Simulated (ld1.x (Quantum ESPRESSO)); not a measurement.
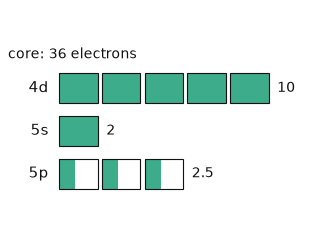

*The valence shells of the reference configuration: a box for each of the 2l + 1 orbitals, shaded by the share of the shell that is filled, with the electron count at the right.*

# Te: pseudopotential generation (part 1 of 2)

- system: tellurium (Te, Z = 52), core [Kr], reference valence 4d10 5s2 5p2.5 (an ion of charge +1.5), valence charge 16.
- method: TM potential, LDA (PZ), fully relativistic, made with ld1.x (Quantum ESPRESSO) 7.5

### Input file
```
 &input
   title='Te', zed=52., rel=2, dft='PZ', iswitch=3,
   config='[Kr] 4d10 5s2 5p2.5', rel_dist='average',
   nld=5, rlderiv=1.95, eminld=-6.0, emaxld=5.0, deld=0.02
 /
 &inputp
   pseudotype=2, tm=.true., lloc=1,
   nlcc=.true., new_core_ps=.true., rcore=0.65,
   file_pseudopw='Te.UPF', file_wfcaegen='ae.wfc', file_wfcncgen='nc.wfc', file_beta='beta', file_chi='chi'
 /
3
5S  1  0   2.00   0.00  0.90  0.90  0.0
4D  3  2  10.00   0.00  1.45  1.45  0.0
5P  2  1   2.50   0.00  1.80  1.80  0.0
 &test
   configts(1)='4d10 5s2 5p2.5'
 /
```

### Input of the test run
```
 &input
   title='Te', zed=52., rel=2, dft='PZ', iswitch=2,
   config='[Kr] 4d10 5s2 5p2.5', rel_dist='average'
 /
 &test
   file_pseudo='Te.UPF', nconf=8,
   configts(1)='4d10 5s2 5p2.5',
   configts(2)='4d10 5s2 5p4',
   configts(3)='4d10 5s2 5p3',
   configts(4)='4d10 5s2 5p2',
   configts(5)='4d10 5s2 5p0',
   configts(6)='4d10 5s1 5p5',
   configts(7)='4d10 5s2 5p4.3',
   configts(8)='4d10 5s2 5p3.5'
 /
```

Run as:
```bash
ld1.x < Te.in > Te.out
```

### Output
```
     Program LD1 v.7.5
     --------------------------- All-electron run ----------------------------

     Te
     dirac relativistic calculation

     atomic number is 52.00
     dft =PZ   lsd =0 sic =0 latt =0  beta=0.20 tr2=1.0E-14
     Exchange-correlation= PZ
                           (   1   1   0   0   0   0   0)
     mesh =1245 r(mesh) =  99.36066 a.u. xmin = -7.00 dx = 0.01250
     1 Ry =  13.60569312 eV, c = 137.03599908

     n l j   nl                  e(Ry)          e(Ha)          e(eV)
     Spin orbit split results
     1 0 0.5 1S 1( 2.00)     -2321.4841     -1160.7421    -31585.4009
     2 0 0.5 2S 1( 2.00)      -356.8425      -178.4212     -4855.0891
     2 1 0.5 2P 1( 2.00)      -334.5725      -167.2862     -4552.0906
     2 1 1.5 2P 1( 4.00)      -314.4255      -157.2128     -4277.9771
     3 0 0.5 3S 1( 2.00)       -71.8146       -35.9073      -977.0873
     3 1 0.5 3P 1( 2.00)       -62.6430       -31.3215      -852.3015
     3 1 1.5 3P 1( 4.00)       -58.8892       -29.4446      -801.2283
     4 0 0.5 4S 1( 2.00)       -13.0819        -6.5410      -177.9884
     4 1 0.5 4P 1( 2.00)        -9.9251        -4.9626      -135.0383
     4 1 1.5 4P 1( 4.00)        -9.2042        -4.6021      -125.2302
     3 2 1.5 3D 1( 4.00)       -42.6489       -21.3245      -580.2679
     3 2 2.5 3D 1( 6.00)       -41.8630       -20.9315      -569.5757
     4 2 1.5 4D 1( 4.00)        -4.1612        -2.0806       -56.6161
     4 2 2.5 4D 1( 6.00)        -4.0523        -2.0262       -55.1344
     5 0 0.5 5S 1( 2.00)        -2.0788        -1.0394       -28.2832
     5 1 0.5 5P 1( 0.83)        -1.3857        -0.6928       -18.8528
     5 1 1.5 5P 1( 1.67)        -1.3099        -0.6550       -17.8226
     Averaged results
     1 0     1S 1( 2.00)     -2321.4841     -1160.7421    -31585.4009
     2 0     2S 1( 2.00)      -356.8425      -178.4212     -4855.0891
     2 1     2P 1( 6.00)      -321.1412      -160.5706     -4369.3483
     3 0     3S 1( 2.00)       -71.8146       -35.9073      -977.0873
     3 1     3P 1( 6.00)       -60.1405       -30.0702      -818.2527
     4 0     4S 1( 2.00)       -13.0819        -6.5410      -177.9884
     4 1     4P 1( 6.00)        -9.4445        -4.7223      -128.4995
     3 2     3D 1(10.00)       -42.1774       -21.0887      -573.8525
     4 2     4D 1(10.00)        -4.0959        -2.0479       -55.7271
     5 0     5S 1( 2.00)        -2.0788        -1.0394       -28.2832
     5 1     5P 1( 2.50)        -1.3352        -0.6676       -18.1660

     final scf error:  3.3E-15 reached in  28 iterations

     Etot =  -13581.013367 Ry,   -6790.506684 Ha, -184779.100173 eV

     Ekin =   14359.703472 Ry,    7179.851736 Ha,  195373.718781 eV
     Encl =  -32951.767580 Ry,  -16475.883790 Ha, -448331.637550 eV
     Eh   =    5350.901692 Ry,    2675.450846 Ha,   72802.726352 eV
     Exc  =    -339.850952 Ry,    -169.925476 Ha,   -4623.907756 eV

     normalization and overlap integrals

     s(1S/1S) =  1.000000  <r> =   0.0278  <r2> =    0.0010  r(max) =   0.0181
     s(2S/2S) =  1.000000  <r> =   0.1195  <r2> =    0.0169  r(max) =   0.1014
     s(2P/2P) =  1.000000  <r> =   0.1009  <r2> =    0.0125  r(max) =   0.0780
     s(2P/2P) =  1.000000  <r> =   0.1064  <r2> =    0.0138  r(max) =   0.0830
     s(3S/3S) =  1.000000  <r> =   0.3223  <r2> =    0.1189  r(max) =   0.2934
     s(3P/3P) =  1.000000  <r> =   0.3126  <r2> =    0.1136  r(max) =   0.2791
     s(3P/3P) =  1.000000  <r> =   0.3240  <r2> =    0.1218  r(max) =   0.2897
     s(4S/4S) =  1.000000  <r> =   0.7645  <r2> =    0.6613  r(max) =   0.7038
     s(4P/4P) =  1.000000  <r> =   0.8012  <r2> =    0.7329  r(max) =   0.7216
     s(4P/4P) =  1.000000  <r> =   0.8304  <r2> =    0.7871  r(max) =   0.7492
     s(3D/3D) =  1.000000  <r> =   0.2949  <r2> =    0.1031  r(max) =   0.2372
     s(3D/3D) =  1.000000  <r> =   0.2985  <r2> =    0.1055  r(max) =   0.2402
     s(4D/4D) =  1.000000  <r> =   0.9635  <r2> =    1.0911  r(max) =   0.8076
     s(4D/4D) =  1.000000  <r> =   0.9758  <r2> =    1.1192  r(max) =   0.8177
     s(5S/5S) =  1.000000  <r> =   1.9975  <r2> =    4.4977  r(max) =   1.7529
     s(5P/5P) =  1.000000  <r> =   2.3375  <r2> =    6.2011  r(max) =   2.0112
     s(5P/5P) =  1.000000  <r> =   2.4269  <r2> =    6.6797  r(max) =   2.0881

     ------------------------ End of All-electron run ------------------------

     --------------------- Generating NC pseudopotential ---------------------

      Generating local pot.: lloc=1, j= 0.50, matching radius rcloc =   1.8000

      Generating local pot.: lloc=1, j= 1.50, matching radius rcloc =   1.8000

      Computing core charge for nlcc:

       r > 0.65 : true rho core
      Core charge pseudized with two Bessel functions
      Integrated core pseudo-charge :  12.53

     Fully relativistic calculation: |psi|^2

     Wfc 5S LC norm =  0.99988841 SC norm =  0.00010540 missing  0.00000620

     Wfc 4D LC norm =  0.99959219 SC norm =  0.00040770 missing  0.00000011

     Wfc 4D LC norm =  0.99960099 SC norm =  0.00039776 missing  0.00000125
     Message from routine find_coeff:
     giving up minimization, the error is still 0.6720E+02

      Wfc   5S  rcut= 0.904  Using Troullier-Martins method

      Wfc   4D  rcut= 1.453  Using Troullier-Martins method

      Wfc   4D  rcut= 1.453  Using Troullier-Martins method

     ------------------- End of pseudopotential generation -------------------

     --------------------------- All-electron run ----------------------------

     Te
     dirac relativistic calculation

     atomic number is 52.00
     dft =PZ   lsd =0 sic =0 latt =0  beta=0.20 tr2=1.0E-14
     Exchange-correlation= PZ
                           (   1   1   0   0   0   0   0)
     mesh =1245 r(mesh) =  99.36066 a.u. xmin = -7.00 dx = 0.01250
     1 Ry =  13.60569312 eV, c = 137.03599908

     n l j   nl                  e(Ry)          e(Ha)          e(eV)
     Spin orbit split results
     1 0 0.5 1S 1( 2.00)     -2321.4841     -1160.7421    -31585.4009
     2 0 0.5 2S 1( 2.00)      -356.8425      -178.4212     -4855.0891
     2 1 0.5 2P 1( 2.00)      -334.5725      -167.2862     -4552.0906
     2 1 1.5 2P 1( 4.00)      -314.4255      -157.2128     -4277.9771
     3 0 0.5 3S 1( 2.00)       -71.8146       -35.9073      -977.0873
     3 1 0.5 3P 1( 2.00)       -62.6430       -31.3215      -852.3015
     3 1 1.5 3P 1( 4.00)       -58.8892       -29.4446      -801.2283
     4 0 0.5 4S 1( 2.00)       -13.0819        -6.5410      -177.9884
     4 1 0.5 4P 1( 2.00)        -9.9251        -4.9626      -135.0383
     4 1 1.5 4P 1( 4.00)        -9.2042        -4.6021      -125.2302
     3 2 1.5 3D 1( 4.00)       -42.6489       -21.3245      -580.2679
     3 2 2.5 3D 1( 6.00)       -41.8630       -20.9315      -569.5757
     4 2 1.5 4D 1( 4.00)        -4.1612        -2.0806       -56.6161
     4 2 2.5 4D 1( 6.00)        -4.0523        -2.0262       -55.1344
     5 0 0.5 5S 1( 2.00)        -2.0788        -1.0394       -28.2832
     5 1 0.5 5P 1( 0.83)        -1.3857        -0.6928       -18.8528
     5 1 1.5 5P 1( 1.67)        -1.3099        -0.6550       -17.8226
     Averaged results
     1 0     1S 1( 2.00)     -2321.4841     -1160.7421    -31585.4009
     2 0     2S 1( 2.00)      -356.8425      -178.4212     -4855.0891
     2 1     2P 1( 6.00)      -321.1412      -160.5706     -4369.3483
     3 0     3S 1( 2.00)       -71.8146       -35.9073      -977.0873
     3 1     3P 1( 6.00)       -60.1405       -30.0702      -818.2527
     4 0     4S 1( 2.00)       -13.0819        -6.5410      -177.9884
     4 1     4P 1( 6.00)        -9.4445        -4.7223      -128.4995
     3 2     3D 1(10.00)       -42.1774       -21.0887      -573.8525
     4 2     4D 1(10.00)        -4.0959        -2.0479       -55.7271
     5 0     5S 1( 2.00)        -2.0788        -1.0394       -28.2832
     5 1     5P 1( 2.50)        -1.3352        -0.6676       -18.1660

     final scf error:  3.3E-15 reached in  28 iterations

     Etot =  -13581.013367 Ry,   -6790.506684 Ha, -184779.100173 eV

     Ekin =   14359.703472 Ry,    7179.851736 Ha,  195373.718781 eV
     Encl =  -32951.767580 Ry,  -16475.883790 Ha, -448331.637550 eV
     Eh   =    5350.901692 Ry,    2675.450846 Ha,   72802.726352 eV
     Exc  =    -339.850952 Ry,    -169.925476 Ha,   -4623.907756 eV

     normalization and overlap integrals

     s(1S/1S) =  1.000000  <r> =   0.0278  <r2> =    0.0010  r(max) =   0.0181
     s(2S/2S) =  1.000000  <r> =   0.1195  <r2> =    0.0169  r(max) =   0.1014
     s(2P/2P) =  1.000000  <r> =   0.1009  <r2> =    0.0125  r(max) =   0.0780
     s(2P/2P) =  1.000000  <r> =   0.1064  <r2> =    0.0138  r(max) =   0.0830
     s(3S/3S) =  1.000000  <r> =   0.3223  <r2> =    0.1189  r(max) =   0.2934
     s(3P/3P) =  1.000000  <r> =   0.3126  <r2> =    0.1136  r(max) =   0.2791
     s(3P/3P) =  1.000000  <r> =   0.3240  <r2> =    0.1218  r(max) =   0.2897
     s(4S/4S) =  1.000000  <r> =   0.7645  <r2> =    0.6613  r(max) =   0.7038
     s(4P/4P) =  1.000000  <r> =   0.8012  <r2> =    0.7329  r(max) =   0.7216
     s(4P/4P) =  1.000000  <r> =   0.8304  <r2> =    0.7871  r(max) =   0.7492
     s(3D/3D) =  1.000000  <r> =   0.2949  <r2> =    0.1031  r(max) =   0.2372
     s(3D/3D) =  1.000000  <r> =   0.2985  <r2> =    0.1055  r(max) =   0.2402
     s(4D/4D) =  1.000000  <r> =   0.9635  <r2> =    1.0911  r(max) =   0.8076
     s(4D/4D) =  1.000000  <r> =   0.9758  <r2> =    1.1192  r(max) =   0.8177
     s(5S/5S) =  1.000000  <r> =   1.9975  <r2> =    4.4977  r(max) =   1.7529
     s(5P/5P) =  1.000000  <r> =   2.3375  <r2> =    6.2011  r(max) =   2.0112
     s(5P/5P) =  1.000000  <r> =   2.4269  <r2> =    6.6797  r(max) =   2.0881

     ------------------------ End of All-electron run ------------------------

     Computing logarithmic derivative in   1.94941
     Message from routine find_coeff:
     giving up minimization, the error is still 0.6720E+02
     Computing logarithmic derivative in   1.94941
     Computing the partial wave expansion
     R is outside the sphere for l=    0 j= 0.50
       no projector for channel:   1
       no projector for channel:   1
     R is outside the sphere for l=    2 j= 1.50
     R is outside the sphere for l=    2 j= 2.50

     ---------------------- Testing the pseudopotential ----------------------

     Te
     dirac relativistic calculation

     atomic number is 52.00   valence charge is 16.00
     dft =PZ   lsd =0 sic =0 latt =0  beta=0.20 tr2=1.0E-14
     mesh =1245 r(mesh) =  99.36066 xmin = -7.00 dx = 0.01250

     n l  j  nl             e AE (Ry)       e PS (Ry)    De AE-PS (Ry)
     3 2 1.5 4D   1( 4.00)       -4.16121       -4.16121        0.00000
     3 2 2.5 4D   1( 6.00)       -4.05230       -4.05233        0.00002
     1 0 0.5 5S   1( 2.00)       -2.07878       -1.69594       -0.38284  !
     2 1 0.5 5P   1( 0.83)       -1.38565       -1.33341       -0.05225  !
     2 1 1.5 5P   1( 1.67)       -1.30994       -1.33341        0.02347  !

     eps = 4.8E-15  iter = 15

     Etot =  -13581.013367 Ry,   -6790.506684 Ha, -184779.100173 eV
     Etotps =  -214.138121 Ry,    -107.069060 Ha,   -2913.497554 eV

     Ekin =     126.659775 Ry,      63.329888 Ha,    1723.294031 eV
     Encl =    -289.091195 Ry,    -144.545598 Ha,   -3933.286086 eV
     Ehrt =     140.965064 Ry,      70.482532 Ha,    1917.927397 eV
     Ecxc =     -55.031439 Ry,     -27.515720 Ha,    -748.740872 eV
     (Ecc =     -28.690544 Ry,     -14.345272 Ha,    -390.354733 eV)
     Epseu=    -137.640325 Ry,     -68.820163 Ha,   -1872.692024 eV

     ---------------------- End of pseudopotential test ----------------------
```

### Output of the test run (extracts)
```
     ---------------------- Testing the pseudopotential ----------------------

     Te
     dirac relativistic calculation

     atomic number is 52.00   valence charge is 16.00
     dft =PZ   lsd =0 sic =0 latt =0  beta=0.20 tr2=1.0E-14
     mesh =1245 r(mesh) =  99.36066 xmin = -7.00 dx = 0.01250

     n l  j  nl             e AE (Ry)       e PS (Ry)    De AE-PS (Ry)
     3 2 1.5 4D   1( 4.00)       -4.16121       -4.16121        0.00000
     3 2 2.5 4D   1( 6.00)       -4.05230       -4.05233        0.00002
     1 0 0.5 5S   1( 2.00)       -2.07878       -1.69594       -0.38284  !
     2 1 0.5 5P   1( 0.83)       -1.38565       -1.33341       -0.05225  !
     2 1 1.5 5P   1( 1.67)       -1.30994       -1.33341        0.02347  !

     eps = 5.2E-15  iter = 15

     Etot =  -13581.013367 Ry,   -6790.506684 Ha, -184779.100173 eV
     Etotps =  -214.138121 Ry,    -107.069060 Ha,   -2913.497555 eV

     Ekin =     126.659775 Ry,      63.329888 Ha,    1723.294030 eV
     Encl =    -289.091195 Ry,    -144.545598 Ha,   -3933.286087 eV
     Ehrt =     140.965064 Ry,      70.482532 Ha,    1917.927398 eV
     Ecxc =     -55.031439 Ry,     -27.515720 Ha,    -748.740872 eV
     (Ecc =     -28.690544 Ry,     -14.345272 Ha,    -390.354733 eV)
     Epseu=    -137.640325 Ry,     -68.820163 Ha,   -1872.692024 eV

     ---------------------- End of pseudopotential test ----------------------

     ---------------------- Testing the pseudopotential ----------------------

     Te
     dirac relativistic calculation

     atomic number is 52.00   valence charge is 16.00
     dft =PZ   lsd =0 sic =0 latt =0  beta=0.20 tr2=1.0E-14
     mesh =1245 r(mesh) =  99.36066 xmin = -7.00 dx = 0.01250

     n l  j  nl             e AE (Ry)       e PS (Ry)    De AE-PS (Ry)
     3 2 1.5 4D   1( 4.00)       -3.12619       -3.14001        0.01382  !
     3 2 2.5 4D   1( 6.00)       -3.01768       -3.03144        0.01376  !
     1 0 0.5 5S   1( 2.00)       -1.12775       -0.79576       -0.33199  !
     2 1 0.5 5P   1( 1.33)       -0.49125       -0.45443       -0.03681  !
     2 1 1.5 5P   1( 2.67)       -0.43095       -0.45443        0.02348  !

     eps = 7.8E-15  iter = 13

     Etot =  -13582.332634 Ry,   -6791.166317 Ha, -184797.049716 eV
     Etotps =  -215.458153 Ry,    -107.729077 Ha,   -2931.457512 eV
     dEtot_ae =      -1.319267 Ry
     dEtot_ps =      -1.320033 Ry,   Delta E=       0.000765 Ry

     Ekin =     126.987793 Ry,      63.493897 Ha,    1727.756948 eV
     Encl =    -305.290909 Ry,    -152.645454 Ha,   -4153.694421 eV
     Ehrt =     156.063330 Ry,      78.031665 Ha,    2123.349771 eV
     Ecxc =     -55.871538 Ry,     -27.935769 Ha,    -760.171004 eV
     (Ecc =     -28.690544 Ry,     -14.345272 Ha,    -390.354733 eV)
     Epseu=    -137.346829 Ry,     -68.673414 Ha,   -1868.698807 eV

     ---------------------- End of pseudopotential test ----------------------

     ---------------------- Testing the pseudopotential ----------------------

     Te
     dirac relativistic calculation

     atomic number is 52.00   valence charge is 16.00
     dft =PZ   lsd =0 sic =0 latt =0  beta=0.20 tr2=1.0E-14
     mesh =1245 r(mesh) =  99.36066 xmin = -7.00 dx = 0.01250

     n l  j  nl             e AE (Ry)       e PS (Ry)    De AE-PS (Ry)
     3 2 1.5 4D   1( 4.00)       -3.79157       -3.79684        0.00527  !
     3 2 2.5 4D   1( 6.00)       -3.68284       -3.68809        0.00525  !
     1 0 0.5 5S   1( 2.00)       -1.74324       -1.37938       -0.36386  !
     2 1 0.5 5P   1( 1.00)       -1.06978       -1.02309       -0.04669  !
     2 1 1.5 5P   1( 2.00)       -0.99935       -1.02309        0.02374  !

     eps = 3.7E-15  iter = 17

     Etot =  -13581.602223 Ry,   -6790.801112 Ha, -184787.111967 eV
     Etotps =  -214.726239 Ry,    -107.363119 Ha,   -2921.499311 eV
     dEtot_ae =      -0.588856 Ry
     dEtot_ps =      -0.588118 Ry,   Delta E=      -0.000738 Ry

     Ekin =     126.794223 Ry,      63.397111 Ha,    1725.123286 eV
     Encl =    -294.858337 Ry,    -147.429168 Ha,   -4011.752041 eV
     Ehrt =     146.183137 Ry,      73.091568 Ha,    1988.922900 eV
     Ecxc =     -55.332004 Ry,     -27.666002 Ha,    -752.830266 eV
     (Ecc =     -28.690544 Ry,     -14.345272 Ha,    -390.354733 eV)
     Epseu=    -137.513258 Ry,     -68.756629 Ha,   -1870.963190 eV

     ---------------------- End of pseudopotential test ----------------------

     ---------------------- Testing the pseudopotential ----------------------

     Te
     dirac relativistic calculation

     atomic number is 52.00   valence charge is 16.00
     dft =PZ   lsd =0 sic =0 latt =0  beta=0.20 tr2=1.0E-14
     mesh =1245 r(mesh) =  99.36066 xmin = -7.00 dx = 0.01250

     n l  j  nl             e AE (Ry)       e PS (Ry)    De AE-PS (Ry)
     3 2 1.5 4D   1( 4.00)       -4.55183       -4.54639       -0.00545  !
     3 2 2.5 4D   1( 6.00)       -4.44271       -4.43733       -0.00538  !
     1 0 0.5 5S   1( 2.00)       -2.42948       -2.02623       -0.40325  !
     2 1 0.5 5P   1( 0.67)       -1.71619       -1.65839       -0.05780  !
     2 1 1.5 5P   1( 1.33)       -1.63505       -1.65839        0.02335  !

     eps = 2.5E-15  iter = 14

     Etot =  -13580.264623 Ry,   -6790.132311 Ha, -184768.912988 eV
     Etotps =  -213.391196 Ry,    -106.695598 Ha,   -2903.335125 eV
     dEtot_ae =       0.748744 Ry
     dEtot_ps =       0.746925 Ry,   Delta E=       0.001819 Ry

     Ekin =     126.502916 Ry,      63.251458 Ha,    1721.159855 eV
     Encl =    -283.010759 Ry,    -141.505380 Ha,   -3850.557542 eV
     Ehrt =     135.629584 Ry,      67.814792 Ha,    1845.334498 eV
     Ecxc =     -54.714752 Ry,     -27.357376 Ha,    -744.432119 eV
     (Ecc =     -28.690544 Ry,     -14.345272 Ha,    -390.354733 eV)
     Epseu=    -137.798185 Ry,     -68.899092 Ha,   -1874.839816 eV

     ---------------------- End of pseudopotential test ----------------------

     ---------------------- Testing the pseudopotential ----------------------

     Te
     dirac relativistic calculation

     atomic number is 52.00   valence charge is 16.00
     dft =PZ   lsd =0 sic =0 latt =0  beta=0.20 tr2=1.0E-14
     mesh =1245 r(mesh) =  99.36066 xmin = -7.00 dx = 0.01250

     n l  j  nl             e AE (Ry)       e PS (Ry)    De AE-PS (Ry)
     3 2 1.5 4D   1( 4.00)       -6.29165       -6.26828       -0.02337  !
     3 2 2.5 4D   1( 6.00)       -6.18114       -6.15810       -0.02304  !
     1 0 0.5 5S   1( 2.00)       -3.95111       -3.45742       -0.49369  !
     2 1 0.5 5P   1( 0.00)       -3.15261       -3.07930       -0.07331  !
     2 1 1.5 5P   1( 0.00)       -3.04780       -3.07930        0.03150  !

     eps = 9.6E-15  iter = 10

     Etot =  -13575.545654 Ry,   -6787.772827 Ha, -184704.708144 eV
     Etotps =  -208.685495 Ry,    -104.342748 Ha,   -2839.310809 eV
     dEtot_ae =       5.467713 Ry
     dEtot_ps =       5.452625 Ry,   Delta E=       0.015088 Ry

     Ekin =     125.690813 Ry,      62.845407 Ha,    1710.110636 eV
     Encl =    -256.048636 Ry,    -128.024318 Ha,   -3483.719170 eV
     Ehrt =     113.765701 Ry,      56.882850 Ha,    1547.861210 eV
     Ecxc =     -53.331260 Ry,     -26.665630 Ha,    -725.608761 eV
     (Ecc =     -28.690544 Ry,     -14.345272 Ha,    -390.354733 eV)
     Epseu=    -138.762113 Ry,     -69.381056 Ha,   -1887.954724 eV

     ---------------------- End of pseudopotential test ----------------------
```

(Continued in part 2.) Outcome of the run: generated; the Bessel test doesn't meet the 4d3/2 level; no spin-orbit splitting in 5p; the pseudo-atom misses its reference levels by up to 5.21 eV (5s).

Timing: the calculation behind this took 1.7 s of wall time on one thread (processor not recorded).
